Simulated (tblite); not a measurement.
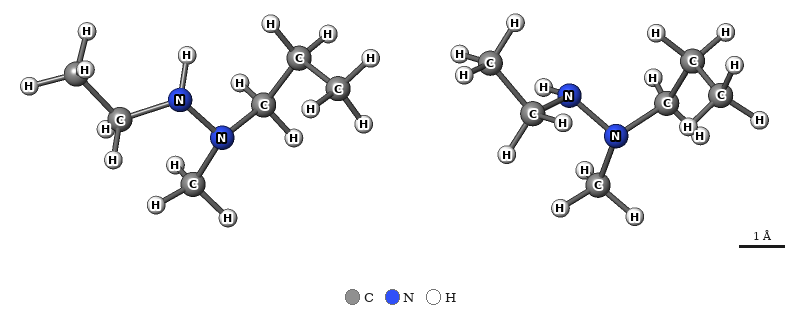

Two geometries of C$_{6}$H$_{16}$N$_{2}$, drawn at one scale. One is the start of a relaxation, the other its converged end. The picture is a ball-and-stick view, seen from a free direction.

Computed with GFN2-xTB geometry optimisation, gas phase in tblite 0.8.0. 

> Which one is relaxed?

The right one is the relaxed one. Over 142 geometry steps the energy falls by 100.5 kJ/mol. The atom that moves furthest after the best rigid fit is an H atom (1.90 Å). Largest moves by element: H 1.90 Å, N 0.80 Å, C 0.53 Å. Near-neighbour distances that change, for instance: C–H 1.130 → 1.088 Å, C–C 1.490 → 1.526 Å, C–N 1.419 → 1.449 Å, C–C 1.548 → 1.523 Å. Among the angles between lasting bonds that change: C–C–H 103.7° → 110.3°, C–C–H 104.6° → 110.5°, C–N–H 116.3° → 110.7°. Groups turn about N–N by about 85°, C–N by about 20°.

The GFN2-xTB geometry optimisation behind this (24 atoms in its input) took 0.83 s of wall time on one thread of Arm Neoverse V2, with a peak memory of 0.18 GiB. The host was shared with other jobs.
